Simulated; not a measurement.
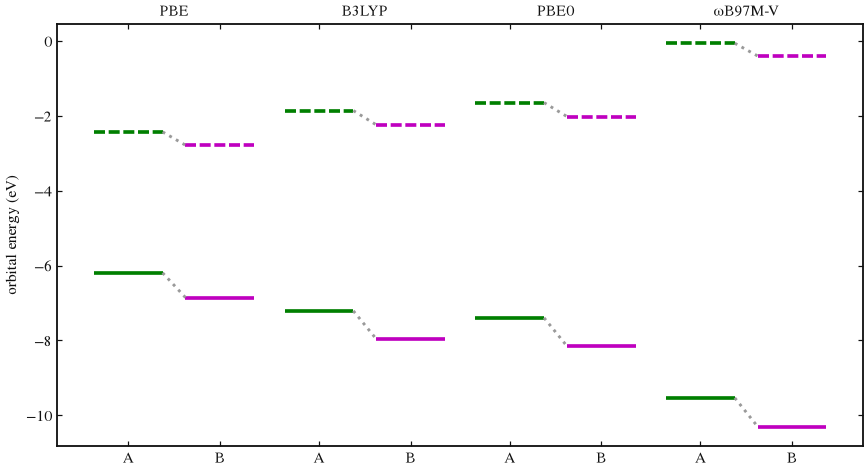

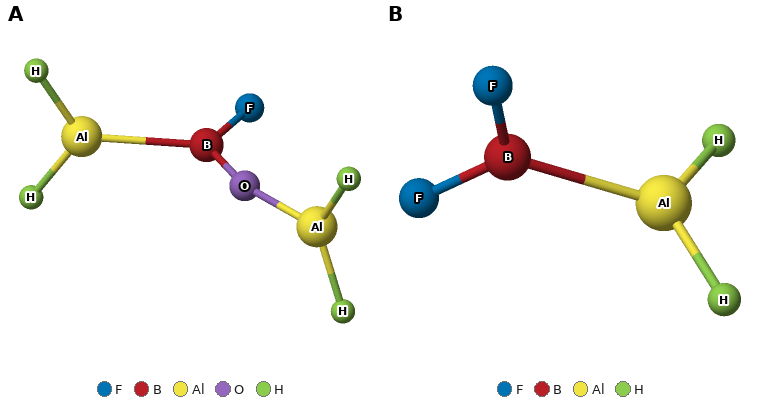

One change: A, Al₂BH₄OF (SMILES F[B]([AlH2])[O][AlH2]), becomes B, AlBH₂F₂ (SMILES F[B](F)[AlH2]). AlH₂O (bound through O) on B is replaced by F. HOMO (solid) and LUMO (dashed) computed in def2-TZVPP at PBE0-D4/def2-TZVP geometries, both minima by their frequencies, gas phase.

What does the change do to HOMO and LUMO?

Answer. PBE: the HOMO falls by 0.66 eV, the LUMO falls by 0.35 eV, and the separation goes from 3.76 to 4.07 eV. B3LYP: the HOMO falls by 0.75 eV, the LUMO falls by 0.38 eV, and the separation goes from 5.35 to 5.72 eV. PBE0: the HOMO falls by 0.75 eV, the LUMO falls by 0.37 eV, and the separation goes from 5.75 to 6.13 eV. ωB97M-V: the HOMO falls by 0.77 eV, the LUMO falls by 0.34 eV, and the separation goes from 9.47 to 9.90 eV.

Do the functionals agree on the effect?

Answer. They agree on the direction for both levels; the HOMO shift lies between −0.77 and −0.66 eV and the LUMO shift between −0.38 and −0.34 eV, while the separations themselves differ by up to 5.8 eV between functionals.

Caveats: one conformer of each flexible molecule.
